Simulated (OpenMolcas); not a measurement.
# Single-point calculation of SiS (part 1 of 2)

The run: single-point calculation of SiS (silylene, thioxo-), multiplicity 3, SMILES [Si-]#[S+]. Method and program: CCSD(T)/STO-3G, ROHF (OpenMolcas 26.06).

The geometry is that of the parent species in another charge or spin state.

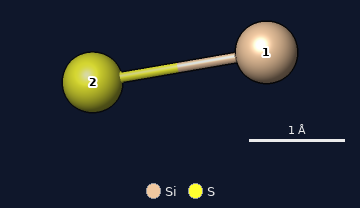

**Figure 1.** The structure as given in the input (ball-and-stick view, seen at a tilt; atoms are numbered from 1 in the order of the input).

**The input**
```
* SSi CCSD(T)

&GATEWAY
  BasLib = $CurrDir
  BasisSet
  Si.STO-3G....
  Si1 0.000000 0.000000 0.000000 angstrom
  End of Basis
  BasisSet
  S.STO-3G....
  S2 0.000000 0.000000 1.929321 angstrom
  End of Basis

&SEWARD

&SCF
  UHF
  Spin = 3
  Thresholds = 1e-10 1e-07 1e-07 1e-05
  PrOrbitals = 1 1

&RASSCF
  FileOrb = $Project.UnaOrb
  Spin = 3
  Nactel = 2 0 0
  Inactive = 14
  Ras2 = 2
  OutOrbitals = Canonical
  OrbListing = Nothing

&MOTRA
  JobIph
  Frozen = 10

&CCSDT
  CCT
  Triples = 3
  Iterations = 80
  Accuracy = 1e-08
  Extrapolation = 5 4
```

Launched with:
```bash
export MOLCAS_MEM=1860
pymolcas job.inp > job.log
```

**The program's output**
```
--- Start Module: gateway ---

                                              &GATEWAY

                       available to each process: 1.9 GB of memory, 1 thread

 Basis Set     1 Label: SI.STO-3G....
 Basis set is read from library:.
 basistype.tbl is not found

 Basis Set     2 Label: S.STO-3G....
 Basis set is read from library:.
 basistype.tbl is not found

++    Symmetry information:
      ---------------------

                    Character Table for C1

                             E
                    a        1  x, y, xy, Rz, z, xz, Ry, yz, Rx, I
--

++    Basis set information:
      ----------------------

      Basis set label: SI.STO-3G.........

      Electronic valence basis set:
      ------------------
      Associated Effective Charge  14.000000 au
      Associated Actual Charge     14.000000 au
      Nuclear Model: Point charge

      Shell  nPrim  nBasis  Cartesian Spherical Contaminant
         s       9       3        X
         p       6       2        X

      Basis set label: S.STO-3G.........

      Electronic valence basis set:
      ------------------
      Associated Effective Charge  16.000000 au
      Associated Actual Charge     16.000000 au
      Nuclear Model: Point charge

      Shell  nPrim  nBasis  Cartesian Spherical Contaminant
         s       9       3        X
         p       6       2        X
--

++    Molecular structure info:
      -------------------------

                    ************************************************
                    **** Cartesian Coordinates / bohr, angstrom ****
                    ************************************************

     Center  Label                x              y              z                     x              y              z
        1      SI1              0.000000       0.000000       0.000000              0.000000       0.000000       0.000000
        2      S2               0.000000       0.000000       3.645888              0.000000       0.000000       1.929321
--

            Nuclear Potential Energy             61.43907373 au

--- Stop Module: gateway /rc=_RC_ALL_IS_WELL_ ---

--- Start Module: seward ---

                                              &SEWARD

                       available to each process: 1.9 GB of memory, 1 thread

               SEWARD will generate:
                  Multipole Moment integrals up to order  2
                  Kinetic Energy integrals
                  Nuclear Attraction integrals (point charge)
                  One-Electron Hamiltonian integrals
                  Velocity integrals
                  Orbital angular momentum around (  0.0000   0.0000   1.9444 )
                  Velocity quadrupole around (  0.0000   0.0000   1.9444 )
                  Two-Electron Repulsion integrals

                   Integrals are discarded if absolute value <: 1.00E-14
                   Integral cutoff threshold is set to       <: 1.00E-16

            Nuclear Potential Energy             61.43907373 au

      Basis set specifications :
      Symmetry species         a
      Basis functions           18

--- Stop Module: seward /rc=_RC_ALL_IS_WELL_ ---

--- Start Module: scf ---

                                                &SCF

                       available to each process: 1.9 GB of memory, 1 thread

++    Input section:
      --------------

      Header of the integral files:

      Cartesian coordinates in angstrom:
      -----------------------------------------------------
      No.  Label        X            Y            Z
      -----------------------------------------------------
       1   SI1        0.00000000   0.00000000   0.00000000
       2   S2         0.00000000   0.00000000   1.92932100
      -----------------------------------------------------
      Nuclear repulsion energy =   61.43907373
--

++    Orbital specifications:
      -----------------------

      Symmetry species               1
                                     a
      Frozen orbitals                0
      Start temperature = 0.500
      End temperature   = 0.010
      Temperature Factor= 0.460
      Deleted orbitals               0
      Total number of orbitals      18
      Number of basis functions     18
--

      Molecular charge                           0.000

++    Optimization specifications:
      ----------------------------

      SCF Algorithm: Conventional USCF
      D(i)-D(i-1) density differences are used
      Number of density matrices in core                 5
      Maximum number of NDDO SCF iterations            400
      Maximum number of HF SCF iterations              400
      Threshold for SCF energy change             1.00E-10
      Threshold for density matrix                1.00E-07
      Threshold for Fock matrix                   1.00E-07
      Threshold for linear dependence             1.00E-09
      Threshold at which DIIS is turned on        1.50E-01
      Maximum depth in the DIIS procedure                5
      Maximum depth in the BFGS Hessian update          30
      Threshold at which QNR/C2DIIS is turned on  7.50E-02
      Threshold for Norm(delta) (QNR/C2DIIS)      1.00E-05
      All orbitals punched on: UHFORB
--

      Input vectors read from INPORB
      Orbital file label: *Guess orbitals

++ Convergence information
                               UHF SCF        iterations: Energy and convergence statistics

Iter     Tot. SCF        One-elec.       Two-elec.     Energy      Max Dij or  Max Fij      DNorm      TNorm      AccCon     Time
         Energy          Energy          Energy        Change      Delta Norm                                                in Sec.
   1  -676.858560387 -1069.696836008   331.399201894   0.00E+00    5.40E-02*   4.81E-01*    9.09E+00   9.66E+01   None         0.
   2  -677.783853752 -1071.208749510   331.985822031  -9.25E-01*   2.69E-01*   1.50E-01*    2.45E+00   9.68E+01   EDIIS        0.
   3  -678.207698600 -1069.493768264   329.846995937  -4.24E-01*   1.74E-01*   1.00E-01*    2.33E+00   9.65E+01   EDIIS        0.
   4  -678.393557169 -1071.179522472   331.346891576  -1.86E-01*   3.15E-01*   1.46E-01*    1.12E+00   9.67E+01   EDIIS        0.
   5  -678.410228552 -1069.552884124   329.703581845  -1.67E-02*   6.63E-02*   7.35E-02*    1.30E+00   9.64E+01   EDIIS        0.
   6  -678.528279414 -1070.866124912   330.898771771  -1.18E-01*   1.75E-01*   6.95E-02*    9.29E-01   9.67E+01   EDIIS        0.
   7  -678.534126334 -1070.073402906   330.100202845  -5.85E-03*   7.74E-02*   3.94E-02*    6.49E-01   9.65E+01   EDIIS        0.
   8  -678.544590252 -1070.517201274   330.533537295  -1.05E-02*   5.73E-02*   1.83E-02*    2.25E-01   9.66E+01   EDIIS        0.
   9  -678.545663084 -1070.349738477   330.365001666  -1.07E-03*   5.17E-02*   1.40E-02*    1.61E-01   9.66E+01   EDIIS        0.
  10  -678.546253433 -1070.479729910   330.494402750  -5.90E-04*   3.90E-02*   1.24E-02*    1.33E-01   9.66E+01   EDIIS        0.
  11  -678.546604212 -1070.372866680   330.387188741  -3.51E-04*   2.99E-02*   9.28E-03*    9.45E-02   9.66E+01   EDIIS        0.
  12  -678.546827189 -1070.457762633   330.471861717  -2.23E-04*   2.55E-02*   8.01E-03*    8.61E-02   9.66E+01   EDIIS        0.
  13  -678.629832795 -1070.391118823   330.322212301  -8.30E-02*   1.87E-02*   7.04E-03*    1.74E+00   9.66E+01   EDIIS        0.
  14  -678.629959241 -1070.433539784   330.364506816  -1.26E-04*   1.93E-02*   6.00E-03*    5.47E-02   9.66E+01   EDIIS        0.

       Fermi aufbau procedure completed!
      nOcc(alpha)=   16
      nOcc(beta) =   14

  15  -678.630015821 -1070.407822502   330.338732953  -5.66E-05*   7.57E-03*   1.86E-03*    3.07E-02   9.66E+01   c2DIIS       0.
  16  -678.630054221 -1070.418284971   330.349157022  -3.84E-05*   1.34E-02*   2.55E-03*    2.03E-02   9.66E+01   QNRc2DIIS    0.
  17  -678.630093441 -1070.413730717   330.344563548  -3.92E-05*   7.68E-01*   2.15E-03*    1.86E-02   9.66E+01   QNRc2DIIS    0.
  18  -678.630750221 -1070.243197861   330.173373914  -6.57E-04*   1.01E-01*   2.11E-02*    1.06E+00   9.66E+01   QNRc2DIIS    0.
  19  -678.632245211 -1070.384139872   330.312820934  -1.49E-03*   3.25E-02*   7.75E-03*    1.74E-01   9.66E+01   QNRc2DIIS    0.
  20  -678.632490972 -1070.371383130   330.299818431  -2.46E-04*   2.42E-02*   2.95E-03*    5.28E-02   9.66E+01   QNRc2DIIS    0.
  21  -678.632541299 -1070.369783700   330.298168675  -5.03E-05*   6.32E-03*   6.18E-04*    3.96E-02   9.66E+01   QNRc2DIIS    0.
  22  -678.632544176 -1070.371017051   330.299399147  -2.88E-06*   1.43E-03*   2.07E-04*    1.12E-02   9.66E+01   QNRc2DIIS    0.
  23  -678.632544460 -1070.371291397   330.299673210  -2.84E-07*   2.97E-03*   1.69E-04*    2.47E-03   9.66E+01   QNRc2DIIS    0.
  24  -678.632544889 -1070.371798459   330.300179842  -4.29E-07*   1.68E-03*   1.08E-04*    4.57E-03   9.66E+01   QNRc2DIIS    0.
  25  -678.632545012 -1070.371771188   330.300152450  -1.22E-07*   2.94E-03*   1.09E-04*    2.48E-03   9.66E+01   QNRc2DIIS    0.
  26  -678.632545170 -1070.371328167   330.299709270  -1.59E-07*   1.93E-04*   1.81E-05*    4.37E-03   9.66E+01   QNRc2DIIS    0.
  27  -678.632545172 -1070.371341038   330.299722139  -1.89E-09*   7.61E-06    9.19E-07*    3.05E-04   9.66E+01   QNRc2DIIS    0.
  28  -678.632545172 -1070.371343661   330.299724762  -6.71E-12    2.75E-06    3.27E-07*    1.19E-05   9.66E+01   QNRc2DIIS    0.
  29  -678.632545172 -1070.371343621   330.299724722  -3.41E-13    1.90E-07    3.31E-08     5.02E-06   9.66E+01   QNRc2DIIS    0.

       Convergence after  29 Iterations
--

 *****************************************************************************************************************************
 *                                             SCF/KS-DFT Program, Final results                                             *
 *                                                       Final Results                                                       *
 *****************************************************************************************************************************

::    Total SCF energy                               -678.6325451723
      One-electron energy                           -1070.3713436214
      Two-electron energy                             330.2997247222
      Nuclear repulsion energy                         61.4390737269
      Kinetic energy (interpolated)                   671.4474020279
      Virial theorem                                    1.0107009769
      Total spin, S(S+1)                                2.4865274931
      Total spin, S                                     1.1542452941
      Max non-diagonal density matrix element           0.0000001316
      Max non-diagonal Fock matrix element              0.0000000146

      All orbitals with orbital energies smaller than  E(LUMO)+0.5 are printed

++    Molecular orbitals:
      -------------------

      Title: UHF orbitals (alpha)

      Molecular orbitals for symmetry species 1: a

          Orbital            1         2         3         4         5         6         7         8         9        10
          Energy          -90.6320  -67.8074   -8.5520   -6.1911   -6.1820   -6.1666   -5.8461   -3.8779   -3.8714   -3.8683
          Occ. No.          1.0000    1.0000    1.0000    1.0000    1.0000    1.0000    1.0000    1.0000    1.0000    1.0000

          Orbital           11        12        13        14        15        16        17        18
          Energy           -0.8123   -0.5380   -0.2998   -0.2915   -0.2091   -0.1154    0.2362    0.5513
          Occ. No.          1.0000    1.0000    1.0000    1.0000    1.0000    1.0000    0.0000    0.0000

--

      All orbitals with orbital energies smaller than  E(LUMO)+0.5 are printed

++    Molecular orbitals:
      -------------------

      Title: UHF orbitals (beta)

      Molecular orbitals for symmetry species 1: a

          Orbital            1         2         3         4         5         6         7         8         9        10
          Energy          -90.6357  -67.7848   -8.5574   -6.2013   -6.1818   -6.1797   -5.8064   -3.8320   -3.8229   -3.8152
          Occ. No.          1.0000    1.0000    1.0000    1.0000    1.0000    1.0000    1.0000    1.0000    1.0000    1.0000

          Orbital           11        12        13        14        15        16        17
          Energy           -0.8156   -0.3480   -0.2898   -0.2404    0.1451    0.3486    0.3684
          Occ. No.          1.0000    1.0000    1.0000    1.0000    0.0000    0.0000    0.0000

--

++    Molecular charges:
      ------------------

      Mulliken charges per centre and basis function type
      ---------------------------------------------------

                            SI1                     S2
                     alpha        beta       alpha        beta
      1s           2.9192      2.5242      2.9572      2.9814
      2px          1.9922      1.0700      1.9788      1.9300
      2pz          1.4884      1.0785      1.6352      1.4158
      2py          1.7390      1.0579      1.2900      1.9421
      Total        8.1388      5.7306      7.8612      8.2694
      Total             13.8694                 16.1306

      Charge            0.1306                 -0.1306

      Total electronic charge=   30.000000

      Total            charge=   -0.000000
--

++    Molecular orbitals:
      -------------------

      Title: Natural orbitals

      Molecular orbitals for symmetry species 1: a

          Orbital            1         2         3         4         5         6         7         8         9        10
          Energy          -90.6339  -67.7961   -8.5546   -6.1852   -6.1808   -6.1840   -5.8241   -3.8465   -3.8472   -3.8481
          Occ. No.          2.0000    2.0000    2.0000    2.0000    2.0000    2.0000    2.0000    2.0000    2.0000    2.0000

          Orbital           11        12        13        14        15        16        17        18
          Energy           -0.5730   -0.2540   -0.6526   -0.1730   -0.1067    0.1104    0.2159    0.6006
          Occ. No.          2.0000    2.0000    1.9992    1.7178    1.0000    1.0000    0.2822    0.0008

--

++    Molecular properties:
      ---------------------

      Charge (e):
                      =   -0.0000
      Dipole Moment (debye):
      Origin of the operator (angstrom)=    0.0000    0.0000    1.0289
                   X=  5.4409E-16               Y= -5.3871E-16               Z= -2.2823E+00           Total=  2.2823E+00
      Quadrupole Moment (debye*angstrom):
      Origin of the operator (angstrom)=    0.0000    0.0000    1.0289
                  XX= -2.1735E+01              XY=  3.3677E-01              XZ= -3.0618E-16              YY= -1.9842E+01
                  YZ=  1.7153E-15              ZZ= -1.9401E+01
      In traceless form (debye*angstrom)
                  XX= -2.1135E+00              XY=  5.0515E-01              XZ= -4.5928E-16              YY=  7.2611E-01
                  YZ=  2.5729E-15              ZZ=  1.3874E+00
--

--- Stop Module: scf /rc=_RC_ALL_IS_WELL_ ---

--- Start Module: rasscf ---

                                              &RASSCF

                       available to each process: 1.9 GB of memory, 1 thread

      Header of the ONEINT file:
      --------------------------

      OrdInt status: non-squared

      Cartesian coordinates in angstrom:
      -----------------------------------------------------
      No.  Label        X            Y            Z
      -----------------------------------------------------
       1   SI1        0.00000000   0.00000000   0.00000000
       2   S2         0.00000000   0.00000000   1.92932100
      -----------------------------------------------------
      Nuclear repulsion energy =   61.43907373

++    Wave function specifications:
      -----------------------------

      Number of closed shell electrons          28
      Number of electrons in active shells       2
      Max number of holes in RAS1 space          0
      Max nr of electrons in RAS3 space          0
      Number of inactive orbitals               14
      Number of active orbitals                  2
      Number of secondary orbitals               2
      Spin quantum number                      1.0
      State symmetry                             1
--

++    Orbital specifications:
      -----------------------

      Symmetry species                           1
                                                 a
      Frozen orbitals                            0
      Inactive orbitals                         14
      Active orbitals                            2
      RAS1 orbitals                              0
      RAS2 orbitals                              2
      RAS3 orbitals                              0
      Secondary orbitals                         2
      Deleted orbitals                           0
      Number of basis functions                 18
--

++    CI expansion specifications:
      ----------------------------
```

The OpenMolcas run behind this (2 atoms in its input) took 2.6 s of wall time on one thread of Arm Neoverse V2. The host was shared with other jobs, which can slow a run.
